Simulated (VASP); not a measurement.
# Band edges against the vacuum: GaN(110), part 2 of 3

Where do the bulk band edges lie against the vacuum outside GaN(110)? The cell is generated by rule, not measured, and may not be a known phase.

VASP 6.6.1, plane waves and PAW; the level of theory is named at each step.

So far, gap on the k-mesh (eV): step 3 (band edges of the bulk) 1.46.

### 4. Relaxing the slab

This step: PBE; plane waves and PAW (Ga, N) (VASP 6.6.1).

System of this step: GaN(110). The cell holds 18 atoms: 9 Ga and 9 N. Its edges and angles: a = 3.244 Å, b = 4.588 Å, c = 28.977 Å, α = 90.0°, β = 90.0°, γ = 90.0°. It derives from GaN. 9 layers, cut at this functional's lattice. Vacuum lies along c.

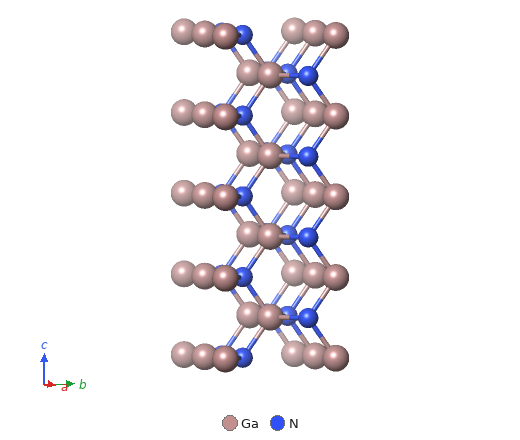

The cell of this step (gallium pink, nitrogen blue). 2×1×1 cells are drawn. Some periodic images of atoms are drawn too.

All atoms relax at the fixed cell.

The input, INCAR:

```
SYSTEM = GaN
PREC = Normal
ENCUT = 440
EDIFF = 1E-05
NELM = 120
ISMEAR = 0
SIGMA = 0.03
LREAL = Auto
ALGO = Fast
GGA = PE
NBANDS = 54
LORBIT = 11
LWAVE = .FALSE.
LCHARG = .FALSE.
KPAR = 4
IBRION = 2
NSW = 60
ISIF = 2
EDIFFG = -0.03
POTIM = 0.4
MAXMIX = 40
IDIPOL = 3
LDIPOL = .TRUE.
DIPOL = 0.5 0.5 0.5
```

The input, POSCAR:

```
GaN
1.0
    3.2441885076      0.0000000000      0.0000000000
    0.0000000000      4.5879753864      0.0000000000
    0.0000000000      0.0000000000     28.9767540306
Ga N
9 9
Direct
    0.0000000000      0.0000000000      0.2760833700
    0.5000000000      0.5000000000      0.3320625300
    0.0000000000      0.0000000000      0.3880416900
    0.5000000000      0.5000000000      0.4440208400
    0.0000000000      0.0000000000      0.5000000000
    0.5000000000      0.5000000000      0.5559791600
    0.0000000000      0.0000000000      0.6119583100
    0.5000000000      0.5000000000      0.6679374700
    0.0000000000      0.0000000000      0.7239166300
    0.0000000000      0.7500000000      0.3320625300
    0.5000000000      0.2500000000      0.2760833700
    0.0000000000      0.7500000000      0.4440208400
    0.5000000000      0.2500000000      0.3880416900
    0.0000000000      0.7500000000      0.5559791600
    0.5000000000      0.2500000000      0.5000000000
    0.0000000000      0.7500000000      0.6679374700
    0.5000000000      0.2500000000      0.6119583100
    0.5000000000      0.2500000000      0.7239166300
```

The input, KPOINTS:

```
Automatic mesh
0
Gamma
7 5 1
0 0 0
```

Potentials, in the order of the species: Ga and N (PBE family, release 64).

Started as:

```console
> mpirun -np 4 vasp_std
```

Output:

```text
[banner, memory and clock lines left out]
running    4 mpi-ranks, on    1 nodes
 distrk:  each k-point on    1 cores,    4 groups
 distr:  one band on    1 cores,    1 groups

 POSCAR found type information on POSCAR GaN
 POSCAR found :  2 types and      18 ions
 LDA part: xc-table for (Slater+PW92), standard interpolation
 POSCAR, INCAR and KPOINTS ok, starting setup
 FFT: planning ... GRIDC
 FFT: planning ... GRID_SOFT
 FFT: planning ... GRID
 WAVECAR not read
 entering main loop
       N       E                     dE             d eps       ncg     rms          rms(c)
DAV:   1     0.455348403282E+03    0.45535E+03   -0.26679E+04  1296   0.957E+02
DAV:   2    -0.473213420703E+02   -0.50267E+03   -0.47924E+03  1690   0.227E+02
DAV:   3    -0.122037781144E+03   -0.74716E+02   -0.73524E+02  1576   0.898E+01
DAV:   4    -0.125027850194E+03   -0.29901E+01   -0.29691E+01  1736   0.204E+01
DAV:   5    -0.125116579301E+03   -0.88729E-01   -0.88542E-01  1680   0.323E+00    0.267E+01
RMM:   6    -0.105275515617E+03    0.19841E+02   -0.62835E+01  1296   0.232E+01    0.101E+01
RMM:   7    -0.105523034459E+03   -0.24752E+00   -0.81441E+00  1298   0.967E+00    0.625E+00
RMM:   8    -0.105301128121E+03    0.22191E+00   -0.11345E+00  1303   0.317E+00    0.190E+00
RMM:   9    -0.105266119697E+03    0.35008E-01   -0.23717E-01  1318   0.156E+00    0.550E-01
RMM:  10    -0.105268275654E+03   -0.21560E-02   -0.11478E-01  1420   0.816E-01    0.311E-01
RMM:  11    -0.105271098848E+03   -0.28232E-02   -0.91941E-03  1311   0.366E-01    0.209E-01
RMM:  12    -0.105270353660E+03    0.74519E-03   -0.50867E-03  1312   0.228E-01    0.787E-02
RMM:  13    -0.105270628762E+03   -0.27510E-03   -0.29277E-03  1350   0.142E-01    0.373E-02
RMM:  14    -0.105271348793E+03   -0.72003E-03   -0.11146E-03  1326   0.864E-02    0.204E-02
RMM:  15    -0.105271765305E+03   -0.41651E-03   -0.35239E-04  1312   0.463E-02    0.149E-02
RMM:  16    -0.105271993639E+03   -0.22833E-03   -0.13469E-04  1171   0.296E-02    0.773E-03
RMM:  17    -0.105272111111E+03   -0.11747E-03   -0.49490E-05  1021   0.158E-02    0.349E-03
RMM:  18    -0.105272184992E+03   -0.73881E-04   -0.15360E-05   908   0.888E-03    0.287E-03
RMM:  19    -0.105272265891E+03   -0.80899E-04   -0.71911E-06   817   0.585E-03    0.156E-03
RMM:  20    -0.105272325274E+03   -0.59383E-04   -0.43375E-06   711   0.417E-03    0.795E-04
RMM:  21    -0.105272350234E+03   -0.24960E-04   -0.20118E-06   570   0.321E-03    0.471E-04
RMM:  22    -0.105272363012E+03   -0.12778E-04   -0.14879E-06   536   0.285E-03    0.165E-04
RMM:  23    -0.105272365682E+03   -0.26700E-05   -0.66097E-07   492   0.247E-03
   1 F= -.10527237E+03 E0= -.10527237E+03  d E =-.105272E+03
 curvature:   0.00 expect dE= 0.000E+00 dE for cont linesearch  0.000E+00
 trial: gam= 0.00000 g(F)=  0.877E+00 g(S)=  0.000E+00 ort = 0.000E+00 (trialstep = 0.100E+01)
 search vector abs. value=  0.877E+00
 bond charge predicted
       N       E                     dE             d eps       ncg     rms          rms(c)
DAV:   1    -0.105835696046E+03   -0.56333E+00   -0.40036E+01  1420   0.253E+01    0.161E+00
RMM:   2    -0.105872372819E+03   -0.36677E-01   -0.70423E-01  1296   0.309E+00    0.743E-01
RMM:   3    -0.105883995492E+03   -0.11623E-01   -0.95519E-02  1333   0.111E+00    0.424E-01
RMM:   4    -0.105883973572E+03    0.21920E-04   -0.23080E-02  1312   0.538E-01    0.938E-02
RMM:   5    -0.105884937517E+03   -0.96395E-03   -0.63448E-03  1383   0.264E-01    0.946E-02
RMM:   6    -0.105885270479E+03   -0.33296E-03   -0.13398E-03  1302   0.137E-01    0.205E-02
RMM:   7    -0.105885321379E+03   -0.50900E-04   -0.27220E-04  1402   0.590E-02    0.107E-02
RMM:   8    -0.105885358623E+03   -0.37244E-04   -0.65677E-05  1155   0.278E-02    0.623E-03
RMM:   9    -0.105885371686E+03   -0.13063E-04   -0.10853E-05   878   0.128E-02    0.341E-03
RMM:  10    -0.105885373851E+03   -0.21644E-05   -0.40679E-06   864   0.746E-03
   2 F= -.10588537E+03 E0= -.10588537E+03  d E =-.613008E+00
[... from here on, the cycles between the ionic steps are left out ...]
   3 F= -.10597678E+03 E0= -.10597678E+03  d E =-.704418E+00
   4 F= -.10609382E+03 E0= -.10609382E+03  d E =-.117032E+00
   5 F= -.10612475E+03 E0= -.10612475E+03  d E =-.147971E+00
   6 F= -.10614639E+03 E0= -.10614639E+03  d E =-.216399E-01
   7 F= -.10614660E+03 E0= -.10614660E+03  d E =-.218465E-01
   8 F= -.10615300E+03 E0= -.10615300E+03  d E =-.640085E-02
   9 F= -.10615306E+03 E0= -.10615306E+03  d E =-.645715E-02
  10 F= -.10615671E+03 E0= -.10615671E+03  d E =-.365623E-02
  11 F= -.10615705E+03 E0= -.10615705E+03  d E =-.399322E-02
  12 F= -.10615890E+03 E0= -.10615890E+03  d E =-.185010E-02
  13 F= -.10616059E+03 E0= -.10616059E+03  d E =-.354093E-02
  14 F= -.10616152E+03 E0= -.10616152E+03  d E =-.931776E-03
  15 F= -.10616267E+03 E0= -.10616267E+03  d E =-.208146E-02
  16 F= -.10616268E+03 E0= -.10616268E+03  d E =-.208835E-02
 curvature:  -3.06 expect dE=-0.181E-02 dE for cont linesearch -0.178E-05
 trial: gam= 0.05878 g(F)=  0.593E-03 g(S)=  0.000E+00 ort = 0.820E-04 (trialstep = 0.612E+00)
 search vector abs. value=  0.642E-03
 bond charge predicted
       N       E                     dE             d eps       ncg     rms          rms(c)
DAV:   1    -0.106162933035E+03   -0.25794E-03   -0.15482E-02  1452   0.533E-01    0.300E-02
RMM:   2    -0.106162918312E+03    0.14722E-04   -0.27631E-04  1296   0.654E-02    0.148E-02
RMM:   3    -0.106162950238E+03   -0.31926E-04   -0.39449E-05  1085   0.244E-02    0.184E-02
RMM:   4    -0.106162941399E+03    0.88397E-05   -0.10254E-05   883   0.106E-02
  17 F= -.10616294E+03 E0= -.10616294E+03  d E =-.260809E-03
 trial-energy change:   -0.000261  1 .order   -0.000260   -0.000366   -0.000155
 step:   1.0624(harm=  1.0624)  dis= 0.00164  next Energy=  -106.162998 (dE=-0.317E-03)
 reached required accuracy - stopping structural energy minimisation
```

Wall time 4.5 min (4 MPI ranks of AMD EPYC 7R43, shared host); peak memory 1.3 GiB.

Parts of OUTCAR (step 4):

```text
  LATTYP: Found a simple orthorhombic cell.
 ALAT       =     3.2441885076
 B/A-ratio  =     1.4142135624
 C/A-ratio  =     8.9318959002

 Subroutine GETGRP returns: Found  4 space group operations
 (whereof  4 operations were pure point group operations)

The static configuration has the point symmetry C_2v.

 Found     12 irreducible k-points:

   k-points           NKPTS =     12   k-points in BZ     NKDIM =     12   number of bands    NBANDS=     54

   dimension x,y,z NGX =    18 NGY =   24 NGZ =  150
   dimension x,y,z NGXF=    36 NGYF=   48 NGZF=  300

   ENCUT  =  440.0 eV  32.34 Ry    5.69 a.u.   5.55  7.85 49.56*2*pi/ulx,y,z

   NELECT =      72.0000    total number of electrons

 dipolmoment           0.000000      0.000000     -0.000000 electrons x Angstroem

 E-fermi :  -1.4000

 k-point     1 :       0.0000    0.0000    0.0000
  band No.  band energies     occupation
    ...
     32      -1.9893      2.00000
     33      -1.8305      2.00000
     34      -1.7604      2.00000
     35      -1.6726      2.00000
     36      -1.5721      2.00000
     37      -0.2336      0.00000
     38       0.3974      0.00000
     39       1.3930      0.00000
     40       1.8836      0.00000
     41       2.2392      0.00000
    ...

 k-point     2 :       0.1429    0.0000    0.0000
  band No.  band energies     occupation
    ...
     32      -2.5876      2.00000
     33      -2.3198      2.00000
     34      -2.2552      2.00000
     35      -1.7509      2.00000
     36      -1.6507      2.00000
     37       0.6982      0.00000
     38       1.0125      0.00000
     39       1.8039      0.00000
     40       2.4582      0.00000
     41       2.5310      0.00000
    ...

  Total        0.2358719     -1.0690873     -1.6386876      0.0000000      0.0000000      0.0000000
  in kB        0.8762136     -3.9714295     -6.0873722      0.0000000      0.0000000      0.0000000
  external PRESSURE =      -3.0608627 kB  Pullay stress =       0.0000000 kB

  energy-cutoff  :      440.00
  volume of cell :      431.30
      direct lattice vectors                 reciprocal lattice vectors
     3.244188508  0.000000000  0.000000000     0.308243494  0.000000000  0.000000000
     0.000000000  4.587975386  0.000000000     0.000000000  0.217961065  0.000000000
     0.000000000  0.000000000 28.976754031     0.000000000  0.000000000  0.034510422

 POSITION                                       TOTAL-FORCE (eV/Angst)
 -----------------------------------------------------------------------------------
      0.00000      0.19622      8.20298         0.000000      0.011162      0.017807
      1.62209      2.27462      9.56618        -0.000000     -0.017076      0.019806
      0.00000      4.56532     11.25455         0.000000     -0.006051     -0.008899
      1.62209      2.26423     12.85937         0.000000      0.009702     -0.002054
      0.00000      4.56433     14.48838         0.000000     -0.007110      0.000000
      1.62209      2.26423     16.11739         0.000000      0.009702      0.002054
      0.00000      4.56532     17.72220         0.000000     -0.006051      0.008899
      1.62209      2.27462     19.41057        -0.000000     -0.017076     -0.019806
      0.00000      0.19622     20.77377         0.000000      0.011162     -0.017807
      0.00000      3.40316      9.60584         0.000000     -0.005348      0.025586
      1.62209      1.13246      7.94664        -0.000000      0.004775     -0.013814
      3.24419      3.41287     12.86616         0.000000      0.008015     -0.005791
      1.62209      1.12704     11.23433         0.000000      0.000631     -0.006457
      0.00000      3.41287     16.11060         0.000000      0.008015      0.005791
      1.62209      1.12259     14.48838         0.000000     -0.004509      0.000000
      0.00000      3.40316     19.37092         0.000000     -0.005348     -0.025586
      1.62209      1.12704     17.74242         0.000000      0.000631      0.006457
      1.62209      1.13246     21.03012        -0.000000      0.004775      0.013814
 -----------------------------------------------------------------------------------
    total drift:                                0.000000     -0.093236     -0.000040

  FREE ENERGIE OF THE ION-ELECTRON SYSTEM (eV)
  ---------------------------------------------------
  free  energy   TOTEN  =      -106.1629413987 eV

  energy  without entropy=     -106.1629413987  energy(sigma->0) =     -106.16294140

 vacuum level on the upper side and lower side of the slab         3.959         3.959

 total charge
# of ion       s       p       d       tot
------------------------------------------
    1        1.073   1.265   0.321   2.659
    2        1.000   1.336   0.352   2.687
    3        1.000   1.327   0.342   2.670
    4        1.002   1.340   0.350   2.691
    5        1.001   1.337   0.349   2.687
    6        1.002   1.340   0.350   2.691
    7        1.000   1.327   0.342   2.670
    8        1.000   1.336   0.352   2.687
    9        1.073   1.265   0.321   2.659
   10        1.243   2.445   0.000   3.687
   11        1.261   2.383   0.000   3.644
   12        1.237   2.453   0.000   3.690
   13        1.239   2.443   0.000   3.682
   14        1.237   2.453   0.000   3.690
   15        1.237   2.452   0.000   3.689
   16        1.243   2.445   0.000   3.687
   17        1.239   2.443   0.000   3.682
   18        1.261   2.383   0.000   3.644
--------------------------------------------------
tot         20.347  33.773   3.080  57.200

[... 1 part as in an earlier step ...]

[... 7 further parts left out ...]
```

CONTCAR:

```
GaN
   1.00000000000000
     3.2441885076000001    0.0000000000000000    0.0000000000000000
     0.0000000000000000    4.5879753864000001    0.0000000000000000
     0.0000000000000000    0.0000000000000000   28.9767540305999987
  Ga              N
     9     9
Direct
     0.0000000000000000    0.0427690274818890    0.2830884569343747
     0.5000000000000000    0.4957793651093972    0.3301329116527058
     0.0000000000000000    0.9950617386119960    0.3883993528189393
     0.5000000000000000    0.4935148545974559    0.4437822255687641
     0.0000000000000000    0.9948470418053200    0.5000000000000000
     0.5000000000000000    0.4935148545974559    0.5562177744312360
     0.0000000000000000    0.9950617386119960    0.6116006471810608
     0.5000000000000000    0.4957793651093972    0.6698670883472941
     0.0000000000000000    0.0427690274818890    0.7169115430656252
     0.0000000000000000    0.7417565251595030    0.3315014947058610
     0.5000000000000000    0.2468318060667964    0.2742417898526885
     1.0000000000000000    0.7438727629090403    0.4440164390440060
     0.5000000000000000    0.2456500114261055    0.3877015559694361
     0.0000000000000000    0.7438727629090403    0.5559835609559942
     0.5000000000000000    0.2446807754703134    0.5000000000000000
     0.0000000000000000    0.7417565251595030    0.6684985052941390
     0.5000000000000000    0.2456500114261055    0.6122984440305638
     0.5000000000000000    0.2468318060667964    0.7257582101473111
```

The run keeps the 4 symmetry operations of its start, so it cannot find a distortion of lower symmetry.

The steps of the relaxation:

| step | energy less that of the first step (eV) | largest force (eV/Å) |
| --- | --- | --- |
| 1 | 0.0000 | 2.7296 |
| 2 | -0.6130 | 1.3340 |
| 3 | -0.7044 | 0.9051 |
| 4 | -0.8214 | 0.4797 |
| 5 | -0.8524 | 0.4287 |
| 6 | -0.8740 | 0.1843 |
| 7 | -0.8742 | 0.1904 |
| 8 | -0.8806 | 0.1175 |
| 9 | -0.8807 | 0.1211 |
| 10 | -0.8843 | 0.0591 |
| 11 | -0.8847 | 0.0862 |
| 12 | -0.8865 | 0.0637 |
| 13 | -0.8882 | 0.1124 |
| 14 | -0.8892 | 0.0908 |
| 15 | -0.8903 | 0.0424 |
| 16 | -0.8903 | 0.0415 |
| 17 | -0.8906 | 0.0262 |

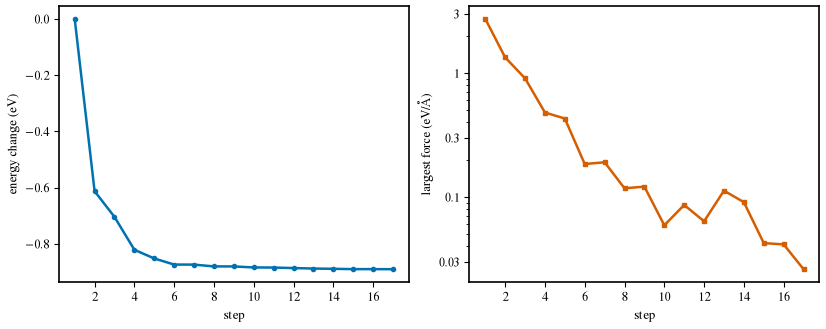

Energy and largest force along the relaxation.

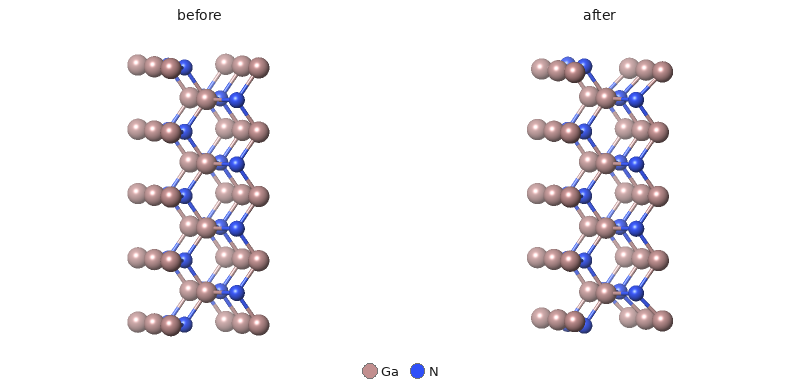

The structure before and after the relaxation, drawn at the same scale.

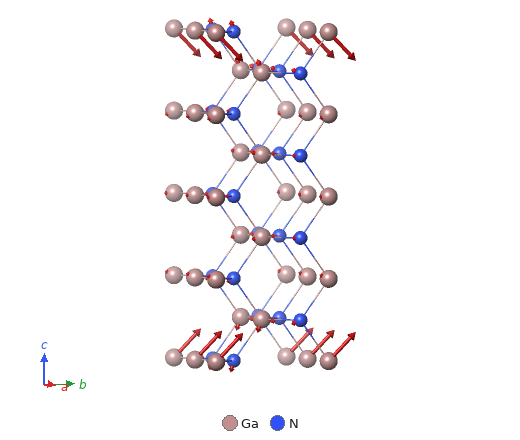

Displacements in the relaxation, exaggerated; the longest in the cell stands for 0.28 Å. 2×1×1 cells are drawn. Some periodic images of atoms are drawn too.

The atoms that moved most (Å):

| atom | dx | dy | dz | length |
| --- | --- | --- | --- | --- |
| Ga1 | 0.000 | 0.196 | 0.203 | 0.282 |
| Ga9 | 0.000 | 0.196 | -0.203 | 0.282 |
| Ga2 | 0.000 | -0.019 | -0.056 | 0.059 |
| Ga8 | 0.000 | -0.019 | 0.056 | 0.059 |
| N18 | 0.000 | -0.015 | 0.053 | 0.055 |
| N11 | 0.000 | -0.015 | -0.053 | 0.055 |
| N16 | 0.000 | -0.038 | 0.016 | 0.041 |
| N10 | 0.000 | -0.038 | -0.016 | 0.041 |

Final coordinates:

```
Ga N
1.0
     3.24419    0.00000    0.00000
     0.00000    4.58798    0.00000
     0.00000    0.00000   28.97675
Ga N
9 9
Direct
  0.00000 0.04277 0.28309
  0.50000 0.49578 0.33013
  0.00000 0.99506 0.38840
  0.50000 0.49351 0.44378
  0.00000 0.99485 0.50000
  0.50000 0.49351 0.55622
  0.00000 0.99506 0.61160
  0.50000 0.49578 0.66987
  0.00000 0.04277 0.71691
  0.00000 0.74176 0.33150
  0.50000 0.24683 0.27424
  0.00000 0.74387 0.44402
  0.50000 0.24565 0.38770
  0.00000 0.74387 0.55598
  0.50000 0.24468 0.50000
  0.00000 0.74176 0.66850
  0.50000 0.24565 0.61230
  0.50000 0.24683 0.72576
```

This step gave:

```yaml
electronic_cycles: 123
electrons: 72
free_energy_toten: -106.1629 eV
fermi_energy: -1.4 eV
dipole_moment: 0, 0, 0 e·Å
gap_on_the_k_mesh: 1.339 eV
least_direct_gap_on_the_k_mesh: 1.339 eV
```

The run ended after 17 ionic steps, 0.891 eV below its first step, once the forces on the free atoms met EDIFFG = -0.03.

(Part 2 of 3 ends here.)

[Lines on the potential files, build, host, timing and source positions are cut from VASP's logs without a mark.]

[Logs are printed without paths, hosts, clocks, repeated set-up lines and the standing remarks that a program may print on its own settings, such as how far it seeks lower states.]

[Hosts, paths, dates, database ids (printed as entryN), source tags and the programs' standing remarks are cut or masked in the printed files.]

[Runs that stopped without an error message from VASP are left out.]

[In band tables of VASP the shares of atoms and orbitals are scaled to a sum of 1 inside the atoms' spheres.]
